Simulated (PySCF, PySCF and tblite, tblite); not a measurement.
# C5H7BrSi: telling isomers apart by computed NMR, part 4 of 4

PySCF and tblite. Atoms count from 0.

## 24. The test of assignment

Job settings and geometry (Å):

```
{"job": {"study": "set", "relation": "constitutional isomers", "members": [{"smiles": "[Br:1][C:2]1=[CH:3][SiH2:4][CH2:5][CH:6]=[CH:7]1"}, {"smiles": "[CH3:1][C:2]1=[C:3]([Br:4])[CH:5]=[CH:6][SiH2:7]1"}, {"smiles": "[CH3:1][C:2]#[C:3][Si@H:4]1[CH2:5][C@@H:6]1[Br:7]"}, {"smiles": "[Br:1][C:2]1=[CH:3][CH2:4][CH:5]=[CH:6][SiH2:7]1"}, {"smiles": "[CH3:1][C:2]1=[CH:3][SiH2:4][C:5]([Br:6])=[CH:7]1"}], "charge": 0, "search": {"seed": 7167, "n_embed": 45, "ff_keep": 10, "window": 2.5, "nmax": 3, "temps": [250, 298.15, 350], "t_ref": 298.15, "order": 0.002}, "level": {"nmr": {"xc": "KT3", "basis": "pcSseg-1", "solvent": "chloroform"}, "sp": {"xc": "PBE0", "basis": "def2-SVP", "solvent": "chloroform"}}, "dp4": {"C": [2.5, 10], "H": [0.12, 10]}, "second_levels": [{"nmr": {"xc": "BP86", "basis": "pcSseg-1", "solvent": "acetone"}, "wide": true, "change": "BP86/pcSseg-1; solvent acetone"}], "kind": "set"}, "charge": 0, "multiplicity": 1}
Br     3.377113     0.219960    -0.931893
C      1.525826     0.006714    -0.411321
C      0.855700    -1.075539    -0.801316
Si    -0.927550    -1.313192    -0.275399
C     -1.409832     0.415462     0.363146
C     -0.249622     1.262886     0.759357
C      1.023900     1.091508     0.401482
H      1.352526    -1.824732    -1.398992
H     -1.756914    -1.692827    -1.423395
H     -1.018228    -2.327983     0.783101
H     -2.104420     0.355855     1.202603
H     -1.949185     0.958826    -0.419417
H     -0.489415     2.124531     1.370826
H      1.760709     1.812988     0.726871
```

The log of the run:

```text
isomer  G rel   conformers  SMILES
A     0.000      1   BrC1=C[SiH2]CC=C1
B     3.625      1   CC1=C(Br)C=C[SiH2]1
C    38.550      1   CC#C[Si@H]1C[C@@H]1Br
D     2.029      1   BrC1=CCC=C[SiH2]1
E     4.254      1   CC1=C[SiH2]C(Br)=C1

signals of isomer A at the second level: probabilities [0.97439, 0.02561, 0.0, 0.0, 0.0]
```

The 5 candidates (constitutional isomers), with energies and dipoles from their ensembles above, at 298 K; shieldings at KT3/pcSseg-1 in chloroform:

| isomer | SMILES | conformers | ΔE | ΔG | μ rms (D) |
| --- | --- | --- | --- | --- | --- |
| A | BrC1=C[SiH2]CC=C1 | 1 | 0.00 | 0.00 | 2.83 |
| B | CC1=C(Br)C=C[SiH2]1 | 1 | 3.77 | 3.62 | 2.12 |
| C | CC#C[Si@H]1C[C@@H]1Br | 1 | 40.11 | 38.55 | 4.39 |
| D | BrC1=CCC=C[SiH2]1 | 1 | 1.48 | 2.03 | 3.43 |
| E | CC1=C[SiH2]C(Br)=C1 | 1 | 4.36 | 4.25 | 2.43 |

Energies in kcal/mol.

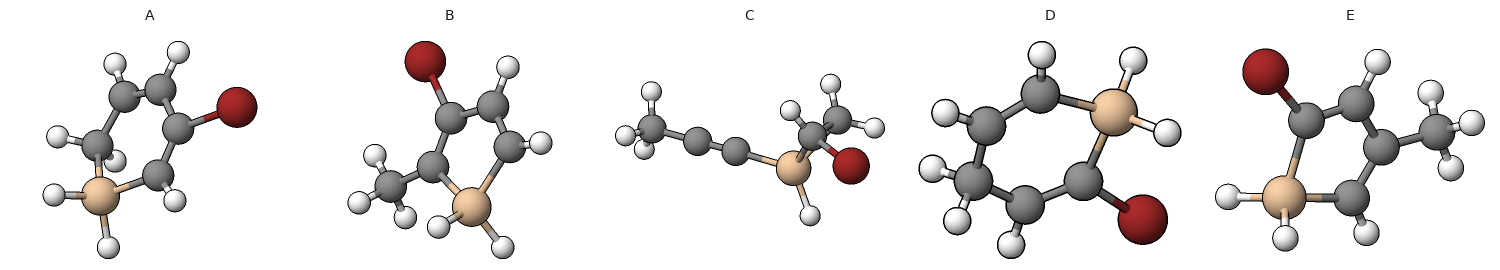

The leading conformer of each candidate.

The signals of isomer A, computed at a second level (BP86/pcSseg-1 in acetone), stand in for a spectrum. The test takes 5 C values. Each candidate's shieldings are matched to them as sorted lists by a straight-line fit, or by a shift alone where signals are few or close (slope 1; a small slope inflates the errors), and the errors are weighed by Student-t tails (C: width 2.5 ppm).

| candidate | C slope | C mean error | C largest | P(C) | P(all) |
| --- | --- | --- | --- | --- | --- |
| A | 0.92 | 0.6 | 1.2 | 97.4 | 97.4 |
| B | 0.87 | 2.0 | 4.8 | 2.6 | 2.6 |
| C | 0.48 | 45.7 | 80.1 | 0.0 | 0.0 |
| D | 0.71 | 5.8 | 11.9 | 0.0 | 0.0 |
| E | 0.89 | 5.6 | 14.0 | 0.0 | 0.0 |

Errors in ppm, probabilities in per cent.

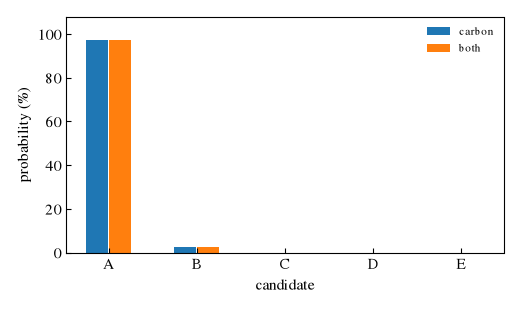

Probabilities for the signals of isomer A.

## 25. What came out

The summary covers parts 1 to 4.

| quantity | value |
| --- | --- |
| conformers, isomer A | 1; the first in weight is no. 1 (C1), 100 % at 298 K |
| root-mean-square dipole, isomer A | 2.83 D |
| averaged 13C shifts, isomer A (KT3/pcSseg-1 in chloroform) | 144.5, 132.3, 126.0, 113.9, 10.0 ppm |
| averaged 1H shifts, isomer A (KT3/pcSseg-1 in chloroform) | 6.36, 6.09, 5.83, 4.54, 1.96 ppm |
| averaged 29Si shifts, isomer A (KT3/pcSseg-1 in chloroform) | -57.2 ppm |
| conformers, isomer B | 1; the first in weight is no. 1 (Cs), 100 % at 298 K |
| root-mean-square dipole, isomer B | 2.12 D |
| averaged 13C shifts, isomer B (KT3/pcSseg-1 in chloroform) | 148.6, 138.7, 135.4, 117.8, 22.3 ppm |
| averaged 1H shifts, isomer B (KT3/pcSseg-1 in chloroform) | 6.91, 5.94, 4.48, 2.39 ppm |
| averaged 29Si shifts, isomer B (KT3/pcSseg-1 in chloroform) | -52.2 ppm |
| conformers, isomer C | 1; the first in weight is no. 1 (C1), 100 % at 298 K |
| root-mean-square dipole, isomer C | 4.39 D |
| averaged 13C shifts, isomer C (KT3/pcSseg-1 in chloroform) | 106.3, 68.2, 36.9, 17.2, 7.5 ppm |
| averaged 1H shifts, isomer C (KT3/pcSseg-1 in chloroform) | 3.69, 3.46, 2.28, 1.86, 1.08 ppm |
| averaged 29Si shifts, isomer C (KT3/pcSseg-1 in chloroform) | -134.7 ppm |
| conformers, isomer D | 1; the first in weight is no. 1 (Cs), 100 % at 298 K |
| root-mean-square dipole, isomer D | 3.43 D |
| averaged 13C shifts, isomer D (KT3/pcSseg-1 in chloroform) | 144.4, 144.1, 126.8, 113.2, 42.6 ppm |
| averaged 1H shifts, isomer D (KT3/pcSseg-1 in chloroform) | 7.09, 6.98, 5.89, 4.61, 3.63 ppm |
| averaged 29Si shifts, isomer D (KT3/pcSseg-1 in chloroform) | -70.9 ppm |
| conformers, isomer E | 1; the first in weight is no. 1 (Cs), 100 % at 298 K |
| root-mean-square dipole, isomer E | 2.43 D |
| averaged 13C shifts, isomer E (KT3/pcSseg-1 in chloroform) | 156.6, 146.5, 137.7, 111.7, 25.9 ppm |
| averaged 1H shifts, isomer E (KT3/pcSseg-1 in chloroform) | 6.96, 5.40, 4.48, 2.24 ppm |
| averaged 29Si shifts, isomer E (KT3/pcSseg-1 in chloroform) | -45.8 ppm |
| lowest in free energy | isomer A |
| signals of A (BP86/pcSseg-1 in acetone) | best fit A, 97 % |

**Reading.** The search found one conformer for isomer A in the window, so the averages are its own values. Spin-orbit coupling is left out, which matters at and beside the heavy atoms. The search found one conformer for isomer B in the window, so the averages are its own values. The search found one conformer for isomer C in the window, so the averages are its own values. The search found one conformer for isomer D in the window, so the averages are its own values. The search found one conformer for isomer E in the window, so the averages are its own values. Going from KT3/pcSseg-1 in chloroform to BP86/pcSseg-1 in acetone moves Br0 of isomer A most, by 48 ppm of raw shielding. The test names the right isomer, A, with 97 %. The stand-in spectrum is computed, so it shares geometries and errors with the candidates; a measured one would test harder.
